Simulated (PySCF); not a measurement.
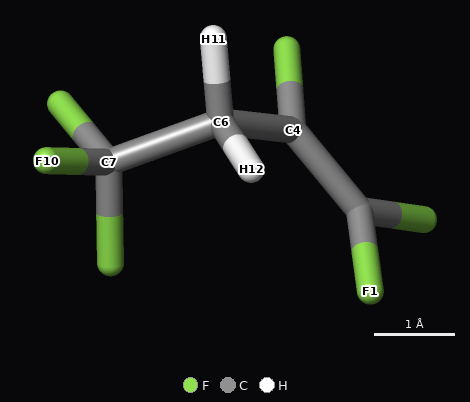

The structure (stick view, seen at a tilt; atoms are numbered from 1 in the order of the input). Bond lengths as drawn: C–C 1.33 to 1.53 Å, C–F 1.32 to 1.34 Å and C–H 1.09 Å.

Run report: C4H2F6, NMR shielding calculation

System: C4H2F6, SMILES FC(F)=C(F)CC(F)(F)F.
Method: GIAO PBE0/pcSseg-1 NMR shielding, non-relativistic, gas phase (PySCF 2.14.0).

The geometry comes from this level: GFN2-xTB. Figures and captions count atoms from 1; the log counts them from 0 in places.

**The program's output**
```
coarse grid: 12104 points
cycle   1  E = -751.5638212233  dE =  1.774e+00  |g| = 1.099e+00  |ddm| = 3.160e+00
cycle   2  E = -751.3458856835  dE =  2.179e-01  |g| = 1.654e+00  |ddm| = 1.480e+00
cycle   3  E = -751.7603545862  dE = -4.145e-01  |g| = 8.871e-02  |ddm| = 9.461e-01
cycle   4  E = -751.7611960189  dE = -8.414e-04  |g| = 5.498e-02  |ddm| = 8.554e-02
cycle   5  E = -751.7616854249  dE = -4.894e-04  |g| = 1.043e-02  |ddm| = 4.074e-02
cycle   6  E = -751.7616996292  dE = -1.420e-05  |g| = 3.240e-03  |ddm| = 7.169e-03
cycle   7  E = -751.7617016181  dE = -1.989e-06  |g| = 4.995e-04  |ddm| = 2.238e-03
final grid: 125200 points
cycle   8  E = -751.8584583046  dE = -5.970e-05  |g| = 7.561e-03  |ddm| = 2.447e-02
cycle   9  E = -751.8584481663  dE =  1.014e-05  |g| = 1.122e-02  |ddm| = 1.138e-02
cycle  10  E = -751.8584690419  dE = -2.088e-05  |g| = 7.854e-04  |ddm| = 6.539e-03
cycle  11  E = -751.8584691395  dE = -9.755e-08  |g| = 3.427e-04  |ddm| = 7.492e-04
cycle  12  E = -751.8584691604  dE = -2.096e-08  |g| = 1.271e-04  |ddm| = 3.161e-04
cycle  13  E = -751.8584691639  dE = -3.484e-09  |g| = 2.623e-05  |ddm| = 1.107e-04
cycle  14  E = -751.8584691640  dE = -1.262e-10  |g| = 8.339e-06  |ddm| = 2.511e-05
```

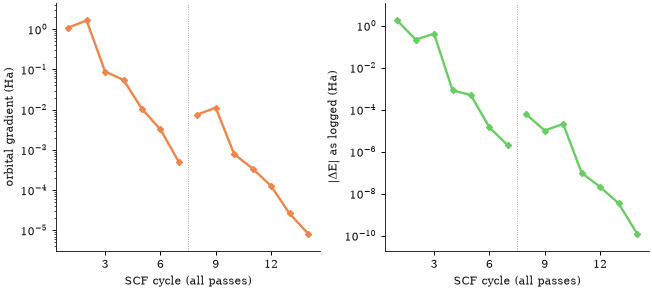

Convergence of the self-consistent field: orbital gradient and size of the energy change against the SCF cycle. The dotted line marks the change from a coarse to the final integration grid. The first 7 cycles use a coarse grid, the final grid takes over at cycle 8, and the field converges after 14 cycles in all.

```
converged SCF energy = -751.8584691640

GIAO shielding tensors (ppm)
atom      isotropic    diamagn.    paramagn.     s11        s22        s33       span
  0 F      289.503     474.769    -185.266    253.058    296.946    318.505     65.446
  1 C       18.444     249.568    -231.124    -48.618     45.851     58.099    106.717
  2 F      271.091     469.201    -198.111    236.675    281.249    295.347     58.672
  3 C       55.492     251.681    -196.189     11.909     68.249     86.317     74.408
  4 F      355.400     470.974    -115.573    288.673    373.409    404.119    115.447
  5 C      147.980     251.132    -103.152    134.826    145.062    164.052     29.227
  6 C       53.669     240.668    -186.998     52.794     53.181     55.033      2.239
  7 F      252.820     472.950    -220.130    172.704    252.430    333.327    160.623
  8 F      254.998     475.902    -220.904    172.268    254.080    338.646    166.378
  9 F      250.511     470.759    -220.248    165.583    246.815    339.135    173.552
 10 H       28.596      28.171       0.425     24.748     27.761     33.279      8.530
 11 H       28.580      30.007      -1.427     24.773     28.279     32.689      7.916
```

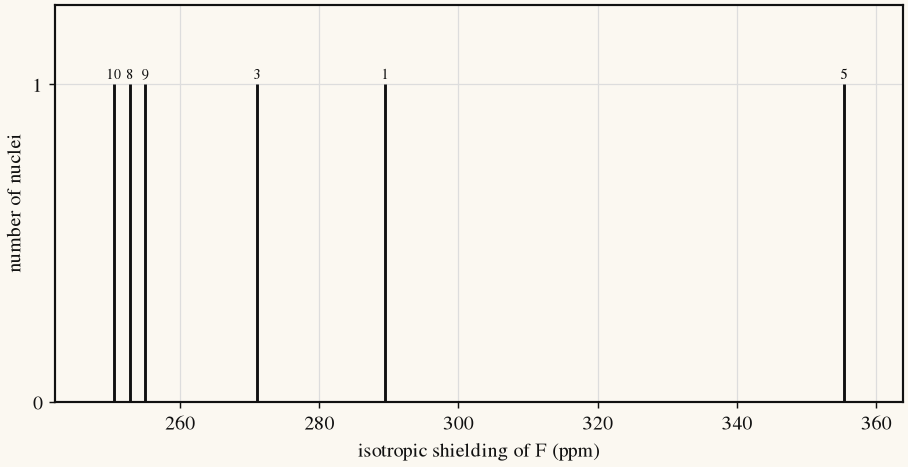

Isotropic shieldings of the fluorine nuclei in this fixed geometry, labelled by atom number; shielding grows to the right, so chemical shift grows to the left. The least shielded is F10 (250.5 ppm), the most shielded F5 (355.4 ppm).

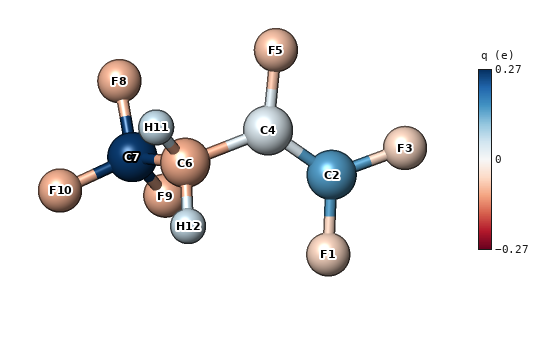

Hirshfeld charges, as the colour of each atom (ball-and-stick view, seen at a tilt; atoms are numbered from 1 in the order of the input). By element: F −0.09 to −0.06, C −0.10 to +0.26 and H +0.06 e.

This output came from the following input.

**Input file**
```
{"job": {"kind": "nmr", "xc": "PBE0", "basis": "pcSseg-1"}, "charge": 0, "multiplicity": 1}
F     -1.722073     0.918258    -1.151839
C     -1.829250    -0.038052    -0.242690
F     -2.954701    -0.706946    -0.381396
C     -0.909673    -0.238385     0.695923
F     -1.089830    -1.213301     1.599800
C      0.364260     0.537579     0.825136
C      1.528843    -0.187714     0.147582
F      1.807054    -1.359813     0.720472
F      1.278746    -0.430886    -1.144045
F      2.645084     0.548754     0.198649
H      0.616855     0.652932     1.881714
H      0.265884     1.516888     0.354106
```

The first line tells a small driver script what to run in PySCF; the rest is the geometry in Å.

Run as:
```bash
OMP_NUM_THREADS=1 python <driver script> task.json out
```

**Summary**

```tsv
quantity	value
outcome	converged
total energy	−751.858469 hartree
HOMO	−7.78 eV
LUMO	0.02 eV
dipole moment	2.03 D
isotropic shielding, F	250.5 to 355.4 ppm
isotropic shielding, C	18.4 to 148.0 ppm
isotropic shielding, H	28.6 ppm
hardware	1 CPU thread, shared host
wall time	20 s
peak memory	0.8 GiB
```

Hardware used: one thread of Arm Neoverse V2. The machine was shared with other jobs.
